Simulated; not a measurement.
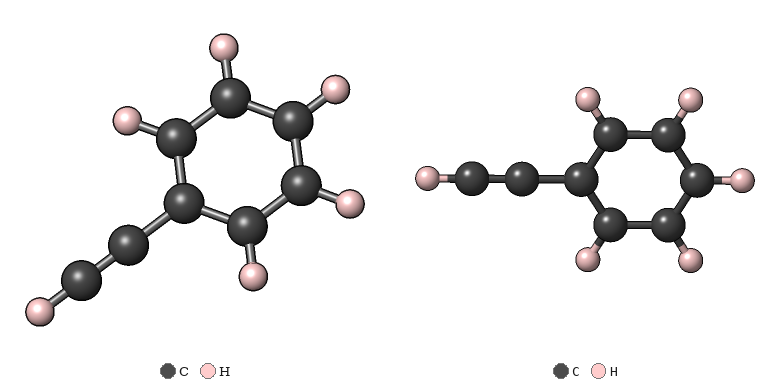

Figure made from data computed with an electronic-structure code.

The same structure drawn twice, from different directions.

> Which formula does it have?

C₈H₆, 14 atoms: 8 carbon and 6 hydrogen.

> Which point group does it belong to?

C2v.

> How many bonds of each kind are drawn?

8 C–C, 6 C–H.

> What is its SMILES?

C#Cc1ccccc1

Time and hardware: the PBE0-D4/def2-TZVP relaxation behind this needed 22 s (wall time) on one NVIDIA H100 GPU, with 2 threads of AMD EPYC 7R13. Shared host and GPU; development build.
